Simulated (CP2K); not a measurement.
# HF/STO-3G run of SiH4 (silane)

Aim: a single-point energy of SiH4 (silane). 

The calculation is run with CP2K 2026.2.

3 further runs of the same task are left out: 2 that didn't finish, 1 set aside as unsound or not needed.

## 1. The structure to begin with

SiH4 has 5 atoms, charge 0, and is taken as a singlet. As SMILES, `[SiH4]`. The Si1–H5 distance was set to 2.672 Å, away from the relaxed value. At this shape a bond of the SMILES string is far longer than usual.

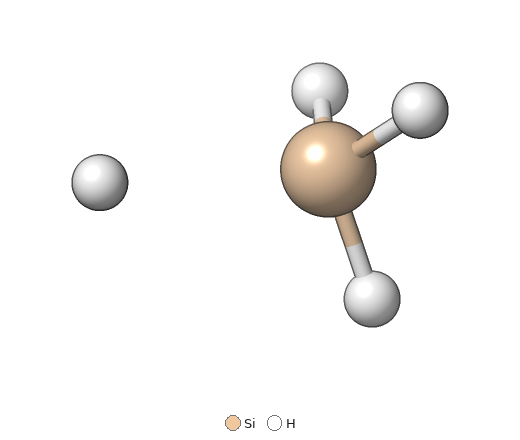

Viewed from a chosen angle; silicon light orange, hydrogen white.

## 2. The energy at HF/STO-3G

Input file calc.inp:

```
&GLOBAL
    PROJECT calc
    RUN_TYPE ENERGY
    PRINT_LEVEL MEDIUM
&END GLOBAL
&FORCE_EVAL
    METHOD Quickstep
    &DFT
        BASIS_SET_FILE_NAME ./sto_3g.basis
        POTENTIAL_FILE_NAME POTENTIAL
        ! Quickstep
        &QS
            METHOD GAPW
            EPS_DEFAULT 1.0E-10
        &END QS
        &MGRID
            CUTOFF 280
            REL_CUTOFF 50
            NGRIDS 4
        &END MGRID
        ! cluster boundary conditions
        &POISSON
            PERIODIC NONE
            POISSON_SOLVER MULTIPOLE
        &END POISSON
        &SCF
            SCF_GUESS ATOMIC
            EPS_SCF 1.0E-07
            MAX_SCF 150
            ADDED_MOS 5
            &DIAGONALIZATION
                ALGORITHM STANDARD
            &END DIAGONALIZATION
            &MIXING
                METHOD DIRECT_P_MIXING
                ALPHA 0.4
            &END MIXING
        &END SCF
        &XC
            &XC_FUNCTIONAL NONE
            &END XC_FUNCTIONAL
            &HF
                FRACTION 1
                &SCREENING
                    EPS_SCHWARZ 1.0E-10
                &END SCREENING
                &MEMORY
                    MAX_MEMORY 1050
                &END MEMORY
            &END HF
        &END XC
        &PRINT
            &MOMENTS
                PERIODIC F
                REFERENCE COM
                MAX_MOMENT 1
            &END MOMENTS
            &MO ON
                ENERGIES T
                OCCUPATION_NUMBERS T
                NDIGITS 6
                &EACH
                    QS_SCF 0
                &END EACH
                ADD_LAST NUMERIC
            &END MO
            &LOWDIN ON
            &END LOWDIN
            &HIRSHFELD OFF
            &END HIRSHFELD
        &END PRINT
    &END DFT
    ! atoms, cell and kinds
    &SUBSYS
        &CELL
            ABC 9.3 10.2 9.2
            PERIODIC NONE
        &END CELL
        &COORD
            Si    -0.374786    -1.106999     0.211172
            H      0.592814    -1.795399     1.102172
            H     -1.705786    -1.062099     0.867272
            H     -0.479886    -1.847299    -1.071328
            H      0.468500     1.383800    -0.264200
        &END COORD
        &TOPOLOGY
            &CENTER_COORDINATES
            &END CENTER_COORDINATES
        &END TOPOLOGY
        &KIND Si
            BASIS_SET STO-3G
            POTENTIAL ALL
            LEBEDEV_GRID 194
            RADIAL_GRID 100
        &END KIND
        &KIND H
            BASIS_SET STO-3G
            POTENTIAL ALL
            LEBEDEV_GRID 194
            RADIAL_GRID 100
        &END KIND
    &END SUBSYS
&END FORCE_EVAL
```

On the command line:

```console
$ OMP_NUM_THREADS=1 cp2k.psmp -i calc.inp -o calc.out
```

The program printed:

```text
CP2K| version string:                                       CP2K version 2026.2
[...]
 GLOBAL| Method name                                                        CP2K
[...]
 GLOBAL| Run type                                                         ENERGY
[...]
 *** WARNING in qs_environment.F:2210 :: More added MOs requested than     ***
 *** available. The full set of unoccupied MOs will be used. Use           ***
 *** 'ADDED_MOS -1' to always use all available MOs and to get rid of this ***
[...]
 DFT| Spin restricted Kohn-Sham (RKS) calculation                            RKS
 DFT| Multiplicity                                                             1
[...]
 DFT| Charge                                                                   0
[...]
 QS| Method:                                                                GAPW
[...]
 QS| Density cutoff [a.u.]:                                                140.0
[...]
 QS| Relative density cutoff [a.u.]:                                        25.0
[...]
                             - Atoms:                                          5
[...]
                             - Spherical basis functions:                     13
[...]
 Number of electrons:                                                         18
[...]
     1 P_Mix/Diag. 0.40E+00    0.3     1.11719170      -286.8229389437 -2.87E+02
[...]
    14 DIIS/Diag.  0.40E-07    0.2     0.00000003      -287.6581849413 -8.53E-13
  *** SCF run converged in    14 steps ***
[...]
  Overlap energy of the core charge distribution:               0.00000009663141
  Self energy of the core charge distribution:               -131.30230308020512
  Core Hamiltonian energy:                                   -155.13321686171372
  Hartree energy:                                              26.54393604750023
  Exchange-correlation energy:                                  0.00000000000000
  Hartree-Fock Exchange energy:                               -21.73261599669052
[...]
                     Mulliken Population Analysis
 #  Atom  Element  Kind  Atomic population                           Net charge
       1     Si       1         13.401188                              0.598812
       2     H        2          1.141525                             -0.141525
       3     H        2          1.141292                             -0.141292
       4     H        2          1.141452                             -0.141452
       5     H        2          1.174543                             -0.174543
 # Total charge                             18.000000                 -0.000000
[...]
  Dipole moment [Debye]
    X= -0.4142278E+00 Y= -0.1218957E+01 Z=  0.2325019E+00  Total=      1.3082426
 ENERGY| Total FORCE_EVAL ( QS ) energy [hartree]           -287.658184941298146
[...]
```

It took 5.1 s on 1 thread of Intel Xeon Platinum 8488C (Sapphire Rapids), shared host; peak memory 0.52 GiB.

## 3. Outcome

At HF/STO-3G:

```
     quantity          value
 total energy  -287.65818 Eh
dipole moment         1.31 D
  HOMO energy       -5.77 eV
  LUMO energy        3.95 eV
HOMO–LUMO gap        9.71 eV
```

One bond is far stretched, which a spin-restricted single reference describes badly; a broken-symmetry solution may lie lower.
